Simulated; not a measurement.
**Au started in the widest void in zincblende InP, 65 atoms, charge +1**

How high is the barrier for this jump? The start is relaxed, a band joins it to the far end, and PBEsol and HSE06 are the levels used.

All numbers are computed with an electronic-structure code (PAW, plane waves).

### Step 1. The system as built

65 atoms (32 In, 32 P, 1 Au); a = 11.756 Å, b = 11.756 Å, c = 11.756 Å, α = 90.00°, β = 90.00°, γ = 90.00°. All atoms were shaken off their sites by about 0.02 Å along each axis. Defect site 1: (0.375, 0.375, 0.375).

Steps to follow: (2) PBEsol relaxation at the single k point (¼, ¼, ¼), on 1 × NVIDIA GB200 with 8 threads of Arm Neoverse-V2; (3) HSE06 single point at the single k point (¼, ¼, ¼), on 1 × NVIDIA GB200 with 8 threads of Arm Neoverse-V2; (4) PBEsol band at the single k point (¼, ¼, ¼), on 1 × NVIDIA GB200 with 8 threads of Arm Neoverse-V2; (5) HSE06 single point at the single k point (¼, ¼, ¼), on 1 × NVIDIA GB200 with 8 threads of Arm Neoverse-V2.

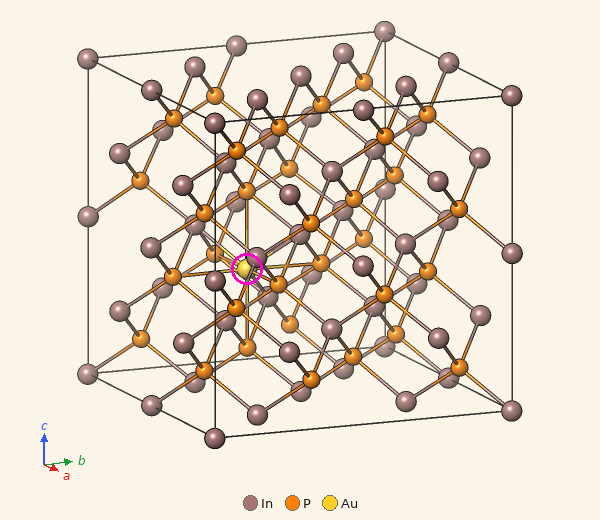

Start, viewed slightly off an axis; indium brown, phosphorus orange, gold amber. Rings mark the defect. Atoms on faces are repeated.

### Step 2. Relaxing the atoms with PBEsol

in.yaml reads:

```yaml
crystal:
  lattice:
    - [11.756020, 0.000000, 0.000000]
    - [0.000000, 11.756020, 0.000000]
    - [0.000000, 0.000000, 11.756020]
  atoms:
    - { symbol: In, position: [0.000192, 0.998479, 0.998583] }
    - { symbol: In, position: [0.999516, 0.000232, 0.497854] }
    - { symbol: In, position: [0.000723, 0.499406, 0.996105] }
    - { symbol: In, position: [0.998663, 0.498702, 0.501373] }
    - { symbol: In, position: [0.500870, 0.999691, 0.001044] }
    - { symbol: In, position: [0.500507, 0.997105, 0.501720] }
    - { symbol: In, position: [0.499930, 0.502648, 0.001976] }
    - { symbol: In, position: [0.500594, 0.498318, 0.500490] }
    - { symbol: In, position: [0.249250, 0.252684, 0.001503] }
    - { symbol: In, position: [0.253641, 0.251013, 0.501817] }
    - { symbol: In, position: [0.255288, 0.750501, 0.002453] }
    - { symbol: In, position: [0.250493, 0.750280, 0.503134] }
    - { symbol: In, position: [0.749803, 0.249046, 0.000309] }
    - { symbol: In, position: [0.749900, 0.246912, 0.499855] }
    - { symbol: In, position: [0.746238, 0.751412, 0.998197] }
    - { symbol: In, position: [0.751487, 0.746807, 0.499274] }
    - { symbol: In, position: [0.252611, 0.998635, 0.249835] }
    - { symbol: In, position: [0.247140, 0.000153, 0.748802] }
    - { symbol: In, position: [0.249997, 0.498217, 0.251896] }
    - { symbol: In, position: [0.248803, 0.503178, 0.752157] }
    - { symbol: In, position: [0.750099, 0.000764, 0.250053] }
    - { symbol: In, position: [0.748244, 0.998533, 0.749727] }
    - { symbol: In, position: [0.753068, 0.498156, 0.251627] }
    - { symbol: In, position: [0.750091, 0.500923, 0.750976] }
    - { symbol: In, position: [0.998412, 0.250370, 0.249839] }
    - { symbol: In, position: [0.002721, 0.250159, 0.750517] }
    - { symbol: In, position: [0.000014, 0.752373, 0.250837] }
    - { symbol: In, position: [0.996629, 0.751615, 0.747717] }
    - { symbol: In, position: [0.499837, 0.248918, 0.248547] }
    - { symbol: In, position: [0.502178, 0.248753, 0.749251] }
    - { symbol: In, position: [0.499516, 0.749458, 0.250456] }
    - { symbol: In, position: [0.501016, 0.749468, 0.748552] }
    - { symbol: P, position: [0.126085, 0.124333, 0.125124] }
    - { symbol: P, position: [0.126158, 0.121576, 0.627187] }
    - { symbol: P, position: [0.125784, 0.625783, 0.126741] }
    - { symbol: P, position: [0.126207, 0.622908, 0.621367] }
    - { symbol: P, position: [0.624038, 0.124300, 0.125852] }
    - { symbol: P, position: [0.624705, 0.125374, 0.625323] }
    - { symbol: P, position: [0.625576, 0.624925, 0.127172] }
    - { symbol: P, position: [0.625441, 0.627784, 0.626879] }
    - { symbol: P, position: [0.377328, 0.374640, 0.126810] }
    - { symbol: P, position: [0.375029, 0.373424, 0.622862] }
    - { symbol: P, position: [0.373454, 0.876868, 0.124203] }
    - { symbol: P, position: [0.374844, 0.872012, 0.629588] }
    - { symbol: P, position: [0.876797, 0.376487, 0.126923] }
    - { symbol: P, position: [0.874624, 0.376584, 0.622412] }
    - { symbol: P, position: [0.875950, 0.875456, 0.121568] }
    - { symbol: P, position: [0.873886, 0.875248, 0.624229] }
    - { symbol: P, position: [0.374091, 0.125026, 0.372809] }
    - { symbol: P, position: [0.373639, 0.129149, 0.874301] }
    - { symbol: P, position: [0.376350, 0.624005, 0.372470] }
    - { symbol: P, position: [0.375519, 0.625612, 0.874981] }
    - { symbol: P, position: [0.873225, 0.125003, 0.375326] }
    - { symbol: P, position: [0.876607, 0.125695, 0.875216] }
    - { symbol: P, position: [0.876146, 0.623404, 0.375588] }
    - { symbol: P, position: [0.874457, 0.626516, 0.876364] }
    - { symbol: P, position: [0.123576, 0.374198, 0.372669] }
    - { symbol: P, position: [0.122743, 0.375180, 0.873261] }
    - { symbol: P, position: [0.124551, 0.875434, 0.376910] }
    - { symbol: P, position: [0.127460, 0.874509, 0.874166] }
    - { symbol: P, position: [0.625853, 0.373570, 0.377965] }
    - { symbol: P, position: [0.629234, 0.375109, 0.875943] }
    - { symbol: P, position: [0.627067, 0.876000, 0.375663] }
    - { symbol: P, position: [0.624767, 0.875542, 0.872836] }
    - { symbol: Au, position: [0.375284, 0.374282, 0.376155] }
  symmetry: { detect: false }
kpoints:
  mp_grid: { grid: [1, 1, 1], shift: [0.25, 0.25, 0.25] }
hamiltonian:
  xc: pbesol
total_charge: 1
scf:
  occupations: { method: fermi_dirac, width: 0.01 }
relax:
  f_tol: 0.03
  max_steps: 80
  escape_saddle: false
  adjacent_minimum: "off"
output:
  forces: true
  eigenvalues: true
  populations: true
  charged_corrections: { epsilon: 12.5 }
```

Started as:

```console
dft run in.yaml --threads 8 --pin off --max-ram 118750MiB --runs-dir r --events-out ev --progress --plain --backend cuda --devices 0, --max-vram 170GiB
```

The log of this run was not kept. Its report gave:

| item | value |
| --- | --- |
| plane waves | 31559 |
| k points | 1 |
| bands | 362 |
| electrons | 594 |
| SCF iterations of the last step | 7 |
| free energy (eV) | -213520.8057 |
| E at zero smearing (eV) | -213520.8057 |
| Fermi energy (eV) | 7.668 |
| largest force (eV/Å) | 0.013 on atom 61 |
| monopole term (eV) | 0.139 |

Wall time 16 s (1 × NVIDIA GB200 with 8 threads of Arm Neoverse-V2, shared host); peak host memory 2 GiB.

Step by step:

| accepted step | energy change (eV) | largest force component (eV/Å) | SCF cycles |
| --- | --- | --- | --- |
| 1 | 0.000 | 2.080 | 7 |
| 2 | -1.199 | 0.326 | 5 |
| 3 | -1.214 | 0.308 | 7 |
| 4 | -1.297 | 0.056 | 6 |
| 5 | -1.301 | 0.046 | 6 |
| 6 | -1.309 | 0.066 | 8 |
| 7 | -1.313 | 0.174 | 7 |
| 8 | -1.322 | 0.075 | 5 |
| 9 | -1.331 | 0.075 | 6 |
| 10 | -1.365 | 0.194 | 7 |
| 11 | -1.439 | 0.325 | 6 |
| 12 | -1.551 | 0.335 | 5 |
| 13 | -1.670 | 0.293 | 5 |
| 14 | -1.809 | 0.240 | 6 |
| 15 | -1.897 | 0.147 | 6 |
| 16 | -1.947 | 0.063 | 6 |
| 17 | -1.953 | 0.045 | 8 |
| 18 | -1.954 | 0.013 | 7 |

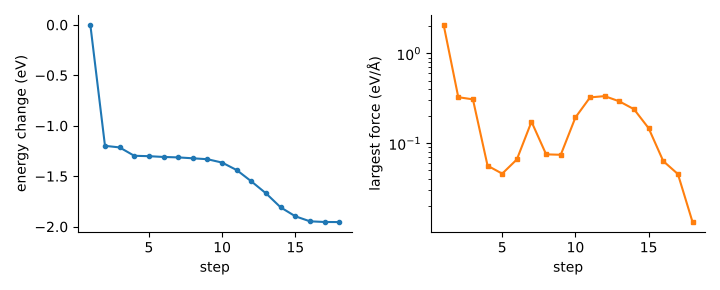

Energy and largest force component along the relaxation.

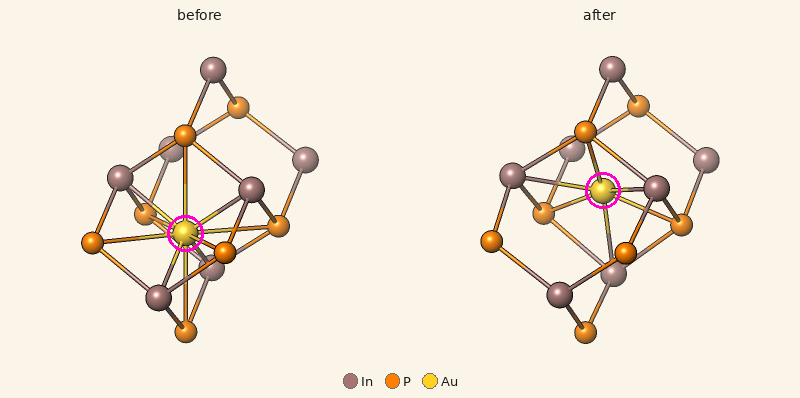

The atoms within about 4 Å of the defect, before and after. The placed atom is ringed.

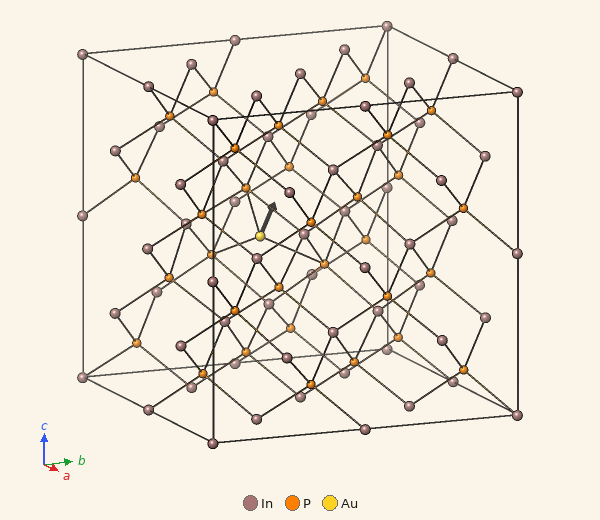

The relaxed cell; black arrows show the larger shifts of the atoms, drawn 1.0 times longer.

The shell about the placed atom Au65 (Å):

| atom | before (Å) | after (Å) | own shift (Å) |
| --- | --- | --- | --- |
| P57 | 2.959 | 2.484 | 0.066 |
| P42 | 2.900 | 2.491 | 0.105 |
| P51 | 2.936 | 2.491 | 0.081 |
| In10 | 2.515 | 2.741 | 0.234 |
| In19 | 2.535 | 2.741 | 0.240 |
| In8 | 2.536 | 2.764 | 0.224 |
| P36 | 5.043 | 3.381 | 0.024 |
| In4 | 4.890 | 3.536 | 0.033 |

Spacing of the frontier levels at the single k point (¼, ¼, ¼): 1.40 eV (6.965 to 8.370 eV).

### Step 3. HSE06 single point

in.yaml reads:

```yaml
crystal:
  lattice:
    - [11.756020, 0.000000, 0.000000]
    - [0.000000, 11.756020, 0.000000]
    - [0.000000, 0.000000, 11.756020]
  atoms:
    - { symbol: In, position: [0.000320, 0.997801, 0.998012] }
    - { symbol: In, position: [0.999978, 0.997711, 0.498659] }
    - { symbol: In, position: [0.999982, 0.498477, 0.997909] }
    - { symbol: In, position: [0.998794, 0.498396, 0.498616] }
    - { symbol: In, position: [0.501676, 0.000175, 0.000398] }
    - { symbol: In, position: [0.501450, 0.996822, 0.498922] }
    - { symbol: In, position: [0.501453, 0.498694, 0.997058] }
    - { symbol: In, position: [0.518573, 0.503572, 0.503812] }
    - { symbol: In, position: [0.251864, 0.248331, 0.997002] }
    - { symbol: In, position: [0.247536, 0.232179, 0.504010] }
    - { symbol: In, position: [0.251267, 0.750724, 0.998085] }
    - { symbol: In, position: [0.251973, 0.751164, 0.498952] }
    - { symbol: In, position: [0.749591, 0.248723, 0.000508] }
    - { symbol: In, position: [0.753538, 0.248363, 0.498624] }
    - { symbol: In, position: [0.752805, 0.749283, 0.997998] }
    - { symbol: In, position: [0.752707, 0.750735, 0.499185] }
    - { symbol: In, position: [0.251861, 0.996777, 0.248543] }
    - { symbol: In, position: [0.251266, 0.997874, 0.750946] }
    - { symbol: In, position: [0.247530, 0.503768, 0.232425] }
    - { symbol: In, position: [0.251987, 0.498720, 0.751403] }
    - { symbol: In, position: [0.749588, 0.000278, 0.248936] }
    - { symbol: In, position: [0.752829, 0.997760, 0.749493] }
    - { symbol: In, position: [0.753540, 0.498401, 0.248591] }
    - { symbol: In, position: [0.752708, 0.498970, 0.750963] }
    - { symbol: In, position: [0.999914, 0.241684, 0.241894] }
    - { symbol: In, position: [0.998182, 0.250952, 0.752283] }
    - { symbol: In, position: [0.998189, 0.752064, 0.251159] }
    - { symbol: In, position: [0.003323, 0.747292, 0.747517] }
    - { symbol: In, position: [0.498756, 0.251655, 0.251883] }
    - { symbol: In, position: [0.508720, 0.241859, 0.750627] }
    - { symbol: In, position: [0.508703, 0.750387, 0.242108] }
    - { symbol: In, position: [0.499542, 0.752339, 0.752562] }
    - { symbol: P, position: [0.128906, 0.120532, 0.120750] }
    - { symbol: P, position: [0.119869, 0.120123, 0.630064] }
    - { symbol: P, position: [0.119884, 0.629836, 0.120347] }
    - { symbol: P, position: [0.127801, 0.621914, 0.622150] }
    - { symbol: P, position: [0.623530, 0.126283, 0.126496] }
    - { symbol: P, position: [0.629225, 0.120562, 0.621040] }
    - { symbol: P, position: [0.629219, 0.620821, 0.120794] }
    - { symbol: P, position: [0.630388, 0.630597, 0.630812] }
    - { symbol: P, position: [0.376376, 0.373479, 0.121222] }
    - { symbol: P, position: [0.380103, 0.371696, 0.630044] }
    - { symbol: P, position: [0.376846, 0.873072, 0.123318] }
    - { symbol: P, position: [0.375778, 0.874752, 0.624872] }
    - { symbol: P, position: [0.876741, 0.373050, 0.123185] }
    - { symbol: P, position: [0.875097, 0.374066, 0.624615] }
    - { symbol: P, position: [0.874459, 0.875340, 0.124124] }
    - { symbol: P, position: [0.877425, 0.873043, 0.624699] }
    - { symbol: P, position: [0.376385, 0.120999, 0.373695] }
    - { symbol: P, position: [0.376846, 0.123094, 0.873300] }
    - { symbol: P, position: [0.380098, 0.629800, 0.371931] }
    - { symbol: P, position: [0.375793, 0.624649, 0.874974] }
    - { symbol: P, position: [0.876723, 0.122974, 0.373255] }
    - { symbol: P, position: [0.874457, 0.123904, 0.875559] }
    - { symbol: P, position: [0.875106, 0.624392, 0.374281] }
    - { symbol: P, position: [0.877399, 0.624502, 0.873270] }
    - { symbol: P, position: [0.119718, 0.370572, 0.370798] }
    - { symbol: P, position: [0.125935, 0.373998, 0.874736] }
    - { symbol: P, position: [0.125944, 0.874510, 0.374223] }
    - { symbol: P, position: [0.125315, 0.873165, 0.873379] }
    - { symbol: P, position: [0.629064, 0.373472, 0.373694] }
    - { symbol: P, position: [0.626597, 0.373512, 0.873414] }
    - { symbol: P, position: [0.626594, 0.873199, 0.373735] }
    - { symbol: P, position: [0.626759, 0.875390, 0.875599] }
    - { symbol: Au, position: [0.293424, 0.455614, 0.455881] }
  symmetry: { detect: false }
kpoints:
  mp_grid: { grid: [1, 1, 1], shift: [0.25, 0.25, 0.25] }
hamiltonian:
  xc: hse06
total_charge: 1
scf:
  occupations: { method: fermi_dirac, width: 0.01 }
output:
  forces: true
  eigenvalues: true
  populations: true
  charged_corrections: { epsilon: 12.5 }
  eigenstates: { kpoints: [[0.25, 0.25, 0.25]], e_range: [-6.0, 6.0], localisation: true }
```

Started as:

```console
dft run in.yaml --threads 8 --pin off --max-ram 118750MiB --runs-dir r --events-out ev --progress --plain --backend cuda --devices 0, --max-vram 170GiB
```

From the report of the run (the log itself wasn't saved):

| item | value |
| --- | --- |
| plane waves | 31559 |
| k points | 1 |
| bands | 362 |
| electrons | 594 |
| SCF iterations | 22 |
| outer exchange loops | 2 |
| free energy (eV) | -216630.4954 |
| E at zero smearing (eV) | -216630.4954 |
| Fermi energy (eV) | 7.768 |
| largest force (eV/Å) | 0.059 on atom 42 |
| monopole term (eV) | 0.139 |

Wall time 28 s (1 × NVIDIA GB200 with 8 threads of Arm Neoverse-V2, shared host); peak host memory 4.9 GiB.

At the single k point (¼, ¼, ¼) the filled levels end at 6.638 eV and the empty ones begin at 8.898 eV, a spacing of 2.26 eV.

The states next to the gap (eigenstates.tsv), from the top filled level:

| level (eV) | spin | filling | atoms sharing it | main element | its share | largest atom |
| --- | --- | --- | --- | --- | --- | --- |
| -0.53 | both | 2.00 | 29.6 | P | 0.70 | – |
| -0.44 | both | 2.00 | 38.4 | P | 0.74 | – |
| -0.14 | both | 2.00 | 48.1 | P | 0.78 | – |
| 0.00 | both | 2.00 | 33.7 | P | 0.76 | – |
| 2.26 | both | 0.00 | 29.4 | In | 0.45 | – |
| 2.42 | both | 0.00 | 53.2 | P | 0.50 | – |
| 2.64 | both | 0.00 | 46.5 | In | 0.49 | – |
| 2.71 | both | 0.00 | 52.1 | In | 0.51 | – |

Forces by HSE06 reach 0.06 eV/Å at most on these atoms (on P42).

### Step 4. Elastic band between the two sites

in.yaml: that of step 3 with these lines changed.

```diff
@@ -75,3 +75,3 @@
 hamiltonian:
-  xc: hse06
+  xc: pbesol
 total_charge: 1
@@ -79,7 +79,72 @@
   occupations: { method: fermi_dirac, width: 0.01 }
-output:
-  forces: true
-  eigenvalues: true
-  populations: true
-  charged_corrections: { epsilon: 12.5 }
-  eigenstates: { kpoints: [[0.25, 0.25, 0.25]], e_range: [-6.0, 6.0], localisation: true }
+neb:
+  images: 5
+  f_tol: 0.06
+  max_iterations: 90
+  relax_end_points: true
+  final_atoms:
+    - { symbol: In, position: [0.000320, 0.997801, 0.998012] }
+    - { symbol: In, position: [0.999978, 0.997711, 0.498659] }
+    - { symbol: In, position: [0.999982, 0.498477, 0.997909] }
+    - { symbol: In, position: [0.998794, 0.498396, 0.498616] }
+    - { symbol: In, position: [0.501676, 0.000175, 0.000398] }
+    - { symbol: In, position: [0.501450, 0.996822, 0.498922] }
+    - { symbol: In, position: [0.501453, 0.498694, 0.997058] }
+    - { symbol: In, position: [0.518573, 0.503572, 0.503812] }
+    - { symbol: In, position: [0.251864, 0.248331, 0.997002] }
+    - { symbol: In, position: [0.247536, 0.232179, 0.504010] }
+    - { symbol: In, position: [0.251267, 0.750724, 0.998085] }
+    - { symbol: In, position: [0.251973, 0.751164, 0.498952] }
+    - { symbol: In, position: [0.749591, 0.248723, 0.000508] }
+    - { symbol: In, position: [0.753538, 0.248363, 0.498624] }
+    - { symbol: In, position: [0.752805, 0.749283, 0.997998] }
+    - { symbol: In, position: [0.752707, 0.750735, 0.499185] }
+    - { symbol: In, position: [0.251861, 0.996777, 0.248543] }
+    - { symbol: In, position: [0.251266, 0.997874, 0.750946] }
+    - { symbol: In, position: [0.247530, 0.503768, 0.232425] }
+    - { symbol: In, position: [0.251987, 0.498720, 0.751403] }
+    - { symbol: In, position: [0.749588, 0.000278, 0.248936] }
+    - { symbol: In, position: [0.752829, 0.997760, 0.749493] }
+    - { symbol: In, position: [0.753540, 0.498401, 0.248591] }
+    - { symbol: In, position: [0.752708, 0.498970, 0.750963] }
+    - { symbol: In, position: [0.999914, 0.241684, 0.241894] }
+    - { symbol: In, position: [0.998182, 0.250952, 0.752283] }
+    - { symbol: In, position: [0.998189, 0.752064, 0.251159] }
+    - { symbol: In, position: [0.003323, 0.747292, 0.747517] }
+    - { symbol: In, position: [0.498756, 0.251655, 0.251883] }
+    - { symbol: In, position: [0.508720, 0.241859, 0.750627] }
+    - { symbol: In, position: [0.508703, 0.750387, 0.242108] }
+    - { symbol: In, position: [0.499542, 0.752339, 0.752562] }
+    - { symbol: P, position: [0.128906, 0.120532, 0.120750] }
+    - { symbol: P, position: [0.119869, 0.120123, 0.630064] }
+    - { symbol: P, position: [0.119884, 0.629836, 0.120347] }
+    - { symbol: P, position: [0.127801, 0.621914, 0.622150] }
+    - { symbol: P, position: [0.623530, 0.126283, 0.126496] }
+    - { symbol: P, position: [0.629225, 0.120562, 0.621040] }
+    - { symbol: P, position: [0.629219, 0.620821, 0.120794] }
+    - { symbol: P, position: [0.630388, 0.630597, 0.630812] }
+    - { symbol: P, position: [0.376376, 0.373479, 0.121222] }
+    - { symbol: P, position: [0.380103, 0.371696, 0.630044] }
+    - { symbol: P, position: [0.376846, 0.873072, 0.123318] }
+    - { symbol: P, position: [0.375778, 0.874752, 0.624872] }
+    - { symbol: P, position: [0.876741, 0.373050, 0.123185] }
+    - { symbol: P, position: [0.875097, 0.374066, 0.624615] }
+    - { symbol: P, position: [0.874459, 0.875340, 0.124124] }
+    - { symbol: P, position: [0.877425, 0.873043, 0.624699] }
+    - { symbol: P, position: [0.376385, 0.120999, 0.373695] }
+    - { symbol: P, position: [0.376846, 0.123094, 0.873300] }
+    - { symbol: P, position: [0.380098, 0.629800, 0.371931] }
+    - { symbol: P, position: [0.375793, 0.624649, 0.874974] }
+    - { symbol: P, position: [0.876723, 0.122974, 0.373255] }
+    - { symbol: P, position: [0.874457, 0.123904, 0.875559] }
+    - { symbol: P, position: [0.875106, 0.624392, 0.374281] }
+    - { symbol: P, position: [0.877399, 0.624502, 0.873270] }
+    - { symbol: P, position: [0.119718, 0.370572, 0.370798] }
+    - { symbol: P, position: [0.125935, 0.373998, 0.874736] }
+    - { symbol: P, position: [0.125944, 0.874510, 0.374223] }
+    - { symbol: P, position: [0.125315, 0.873165, 0.873379] }
+    - { symbol: P, position: [0.629064, 0.373472, 0.373694] }
+    - { symbol: P, position: [0.626597, 0.373512, 0.873414] }
+    - { symbol: P, position: [0.626594, 0.873199, 0.373735] }
+    - { symbol: P, position: [0.626759, 0.875390, 0.875599] }
+    - { symbol: Au, position: [0.418424, 0.580614, 0.580881] }
```

Started as:

```console
dft run in.yaml --threads 8 --pin off --max-ram 118750MiB --runs-dir r --events-out ev --progress --plain --backend cuda --devices 0, --max-vram 170GiB
```

From the report of the run (the log itself wasn't saved):

| item | value |
| --- | --- |
| plane waves | 31559 |
| k points | 1 |
| bands | 362 |
| electrons | 594 |
| SCF iterations of the last step | 5 |
| free energy (eV) | -213520.1791 |
| E at zero smearing (eV) | -213520.1791 |
| Fermi energy (eV) | 7.487 |
| largest force (eV/Å) | 0.005 on atom 12 |

Wall time 59 s (1 × NVIDIA GB200 with 8 threads of Arm Neoverse-V2, shared host); peak host memory 3.1 GiB.

The converged band, image by image:

| image | path (Å) | energy (eV) | Au65: x | y | z (Å) |
| --- | --- | --- | --- | --- | --- |
| 0 | 0.00 | 0.000 | 3.450 | 5.355 | 5.358 |
| 1 | 1.05 | 0.117 | 2.721 | 5.654 | 5.704 |
| 2 | 2.10 | 0.100 | 3.185 | 6.066 | 6.066 |
| 3 | 3.15 | 0.247 | 3.785 | 6.588 | 6.628 |
| 4 | 4.21 | 0.627 | 4.492 | 6.954 | 7.176 |
| 5 | 5.06 | 0.267 | 4.949 | 6.725 | 7.754 |
| 6 | 5.91 | 0.000 | 5.385 | 6.359 | 8.276 |

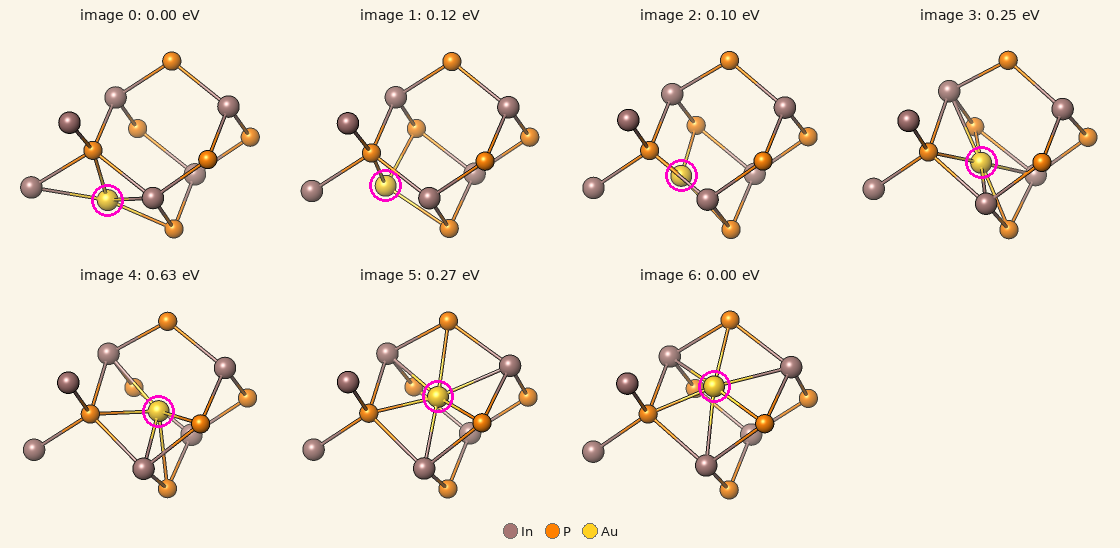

The atoms about the path in each image; Au65 is ringed.

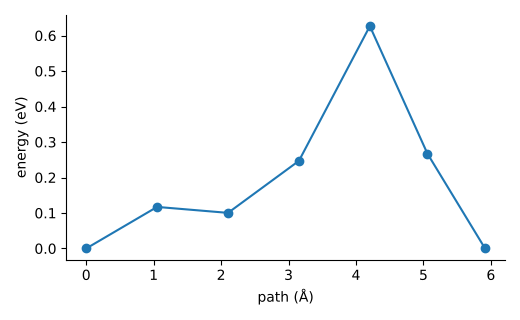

Energy along the path.

At the highest image the nearest atoms to Au65 are P42 at 2.55 Å, In8 at 2.65 Å, In20 at 2.71 Å, P51 at 2.79 Å, In12 at 2.81 Å.

The barrier read from these images is 0.63 eV, at the single k point (¼, ¼, ¼) in a cell of 65 atoms.

(Continued in part 2 of 2.)
